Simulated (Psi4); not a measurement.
**M06-L/6-31G(d) (spherical functions) run of C2HCl2F (SMILES FC=C(Cl)Cl)**

Aim: the vertical singlet–triplet gap of C2HCl2F at M06-L/6-31G* (spherical functions), from 2 runs. 

Program for the calculation: Psi4 1.11.

## 1. The structure to begin with

The species is C2HCl2F (6 atoms), meant as a singlet with charge 0. As SMILES, `FC=C(Cl)Cl`. Geometry: relaxed at PBE0-D4/def2-TZVP.

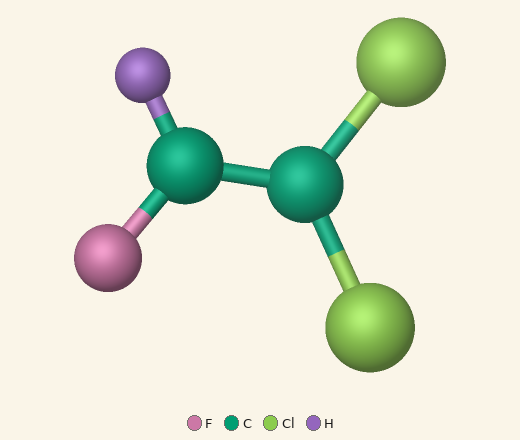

The structure, seen from a chosen angle (fluorine pink, carbon teal, chlorine green, hydrogen purple).

## 2. Energy and gradient at M06-L/6-31G(d) (spherical functions)

job.py reads:

```python
import psi4

psi4.set_memory(2200000000)
psi4.set_num_threads(1)
psi4.set_output_file('run.log', False)

geom = psi4.geometry("""
0 1
F      0.369860    -1.453540     1.016570
C      0.335170    -0.183710     0.639080
C     -0.249490     0.193990    -0.489960
Cl    -1.002700    -0.907170    -1.549080
Cl    -0.269610     1.845290    -0.936840
H      0.816790     0.505150     1.320220
units angstrom
symmetry c1
""")

psi4.set_options({
    'basis': '6-31G*',
    'puream': True,
    'e_convergence': 1e-09,
    'd_convergence': 1e-08,
    'scf_type': 'pk',
    'dft_radial_points': 99,
    'dft_spherical_points': 590,
})

energy_value, wavefunction = psi4.gradient("M06-L", return_wfn=True)
psi4.oeprop(wavefunction, "QUADRUPOLE", "LOWDIN_CHARGES", "WIBERG_LOWDIN_INDICES", title="M06-L")
print('gradient / Eh bohr^-1')
print(energy_value.np.round(6))
print(f'energy = {wavefunction.energy():.10f} Eh')
```

Command:

```sh
$ python job.py
```

run.log:

```text
[...]
  Running in c1 symmetry.
[...]
  Nuclear repulsion =  265.257491662507050
[...]
  Multiplicity = 1
[...]
  Nalpha       = 28
  Nbeta        = 28
[...]
    Number of basis functions: 80
[...]
   @RKS iter   1: -1096.83853872327404    5.87261e-02   5.30112e-03 ADIIS/DIIS
[...]
   @RKS iter  12: -1096.93389141455782   -4.54747e-13   4.34696e-09 DIIS
[...]
    Orbital Energies [Eh]
    ---------------------
    Doubly Occupied:
       1A   -101.202050     2A   -101.200179     3A    -24.549959
       4A    -10.177898     5A    -10.165488     6A     -9.435376
       7A     -9.433366     8A     -7.146163     9A     -7.144154
      10A     -7.133907    11A     -7.133846    12A     -7.132052
      13A     -7.131703    14A     -1.232239    15A     -0.902641
      16A     -0.820853    17A     -0.725866    18A     -0.572683
      19A     -0.514619    20A     -0.491114    21A     -0.445166
      22A     -0.429458    23A     -0.380837    24A     -0.362092
      25A     -0.324616    26A     -0.314764    27A     -0.300157
      28A     -0.229541
[...]
  @RKS Final Energy: -1096.93389141455782
   => Energetics <=
    Nuclear Repulsion Energy =            265.2574916625070500
    One-Electron Energy =               -2040.8063809045318067
    Two-Electron Energy =                 756.8310296729116544
    DFT Exchange-Correlation Energy =     -78.2160318454445616
    Empirical Dispersion Energy =           0.0000000000000000
    VV10 Nonlocal Energy =                  0.0000000000000000
    Total Energy =                      -1096.9338914145578201
[...]
  -Total Gradient:
     Atom            X                  Y                   Z
    ------   -----------------  -----------------  -----------------
       1       -0.000291835018     0.005061960607    -0.001782307390
       2       -0.003826245452     0.001303623013    -0.007094993625
       3        0.002524264366    -0.002494361619     0.005089354093
       4        0.002729726686     0.004790430832     0.003641978923
       5        0.000022087341    -0.007066985784     0.001795560796
       6       -0.001122979452    -0.001715704176    -0.001557594999
[...]
 Multipole Moments:
 ------------------------------------------------------------------------------------
     Multipole            Electronic (a.u.)      Nuclear  (a.u.)        Total (a.u.)
 ------------------------------------------------------------------------------------
 L = 1.  Multiply by 2.5417464519 to convert [e a0] to [Debye]
 Dipole X            :         -0.7727217            1.0074456            0.2347239
 Dipole Y            :         -0.8426645            1.0798372            0.2371728
 Dipole Z            :         -1.1581965            1.5147033            0.3565068
 Magnitude           :                                                    0.4883066
 L = 2.  Multiply by 1.3450342976 to convert [e a0^2] to [Debye ang]
 Quadrupole XX       :        -87.7064796           57.6235248          -30.0829548
 Quadrupole XY       :         -9.9018326           10.5915457            0.6897131
[...]
```

The script printed:

```text
gradient / Eh bohr^-1
[[-2.920e-04  5.062e-03 -1.782e-03]
 [-3.826e-03  1.304e-03 -7.095e-03]
 [ 2.524e-03 -2.494e-03  5.089e-03]
 [ 2.730e-03  4.790e-03  3.642e-03]
 [ 2.200e-05 -7.067e-03  1.796e-03]
 [-1.123e-03 -1.716e-03 -1.558e-03]]
energy = -1096.9338914146 Eh
```

Wall time 25 s (1 thread of Intel Xeon Platinum 8488C (Sapphire Rapids), shared host); peak memory 1.1 GiB.

## 3. The triplet: a single-point energy at UM06-L/6-31G(d) (spherical functions)

c2hcl2f.dat reads:

```
memory 2200 MB

molecule mol {
  0 3
  F
  C 1 1.325206
  C 2 1.326354 1 121.79508
  Cl 3 1.703412 2 122.69012 1 0.00382
  Cl 3 1.710818 2 120.15842 1 -179.99565
  H 2 1.081868 1 114.77961 3 -179.99981
  symmetry c1
}

set basis 6-31G*
set reference uks
set puream true
set e_convergence 1e-09
set d_convergence 1e-08
set scf_type pk
set dft_radial_points 99
set dft_spherical_points 590
set maxiter 100

energy_value, wavefunction = energy("m06-l", return_wfn=True)
oeprop(wavefunction, "MAYER_INDICES", "QUADRUPOLE", "MULLIKEN_CHARGES", title="M06-L")
```

Command:

```sh
$ psi4 -i c2hcl2f.dat -o c2hcl2f.out -n 1
```

c2hcl2f.out:

```text
[...]
  Running in c1 symmetry.
[...]
  Nuclear repulsion =  265.257517914715777
[...]
  Multiplicity = 3
[...]
  Nalpha       = 29
  Nbeta        = 27
[...]
    Number of basis functions: 80
[...]
   @UKS iter   1: -1096.61496356116163    2.82302e-01   6.67259e-03 DIIS/ADIIS
[...]
   @UKS iter  14: -1096.78109190337500   -1.81899e-12   6.63257e-09 DIIS
[...]
   @S^2 Observed:                2.008823455E+00
[...]
  @UKS Final Energy: -1096.78109190337500
   => Energetics <=
    Nuclear Repulsion Energy =            265.2575179147157769
    One-Electron Energy =               -2040.5155588211525810
    Two-Electron Energy =                 756.7317844187814444
    DFT Exchange-Correlation Energy =     -78.2548354157196684
    Empirical Dispersion Energy =           0.0000000000000000
    VV10 Nonlocal Energy =                  0.0000000000000000
    Total Energy =                      -1096.7810919033749997
[...]
 Multipole Moments:
 ------------------------------------------------------------------------------------
     Multipole            Electronic (a.u.)      Nuclear  (a.u.)        Total (a.u.)
 ------------------------------------------------------------------------------------
 L = 1.  Multiply by 2.5417464519 to convert [e a0] to [Debye]
 Dipole X            :         -0.0000227            0.0000028           -0.0000200
 Dipole Y            :         -1.8033167            2.0353226            0.2320059
 Dipole Z            :         -0.3468393            0.5768738            0.2300344
 Magnitude           :                                                    0.3267149
 L = 2.  Multiply by 1.3450342976 to convert [e a0^2] to [Debye ang]
 Quadrupole XX       :        -30.7093211            0.0000013          -30.7093198
 Quadrupole XY       :          0.0093121           -0.0093929           -0.0000808
[...]
  Mulliken Charges: (a.u.)
   Center  Symbol    Alpha    Beta     Spin     Total
       1     F     4.68796  4.58571  0.10225 -0.27367
       2     C     3.38839  2.42950  0.95889  0.18210
       3     C     3.55470  2.74436  0.81034 -0.29906
       4    CL     8.49874  8.39572  0.10301  0.10554
       5    CL     8.50248  8.40636  0.09612  0.09116
       6     H     0.36773  0.43834 -0.07062  0.19393
   Total alpha = 29.00000, Total beta = 27.00000, Total charge =  0.00000
  Mayer Bond Indices:
[...]
```

It took 31 s on 1 thread of Intel Xeon Platinum 8488C (Sapphire Rapids), shared host; peak memory 1.1 GiB.

## 4. Outcome

Level: M06-L/6-31G* (spherical functions).

| quantity | value |
| --- | --- |
| singlet: total energy | -1096.93389 Eh |
| singlet: dipole moment | 1.24 D |
| singlet: HOMO energy | -6.25 eV |
| singlet: LUMO energy | -0.90 eV |
| singlet: HOMO–LUMO gap | 5.34 eV |
| singlet: largest force on an atom | 0.420 eV/Å |
| triplet: total energy | -1096.78109 Eh |
| triplet: dipole moment | 0.83 D |
| triplet: HOMO energy (highest over α and β) | -2.00 eV |
| triplet: ⟨S²⟩ | 2.009 |
| vertical energy of the triplet above the singlet | 4.158 eV |

What this shows: At this shape the triplet lies 4.16 eV (96 kcal/mol) above the singlet. The largest force (singlet) is 0.42 eV/Å: the shape isn't a stationary point for this species at this level. Mulliken charges (triplet) run from -0.30 on C3 to +0.19 on H6.
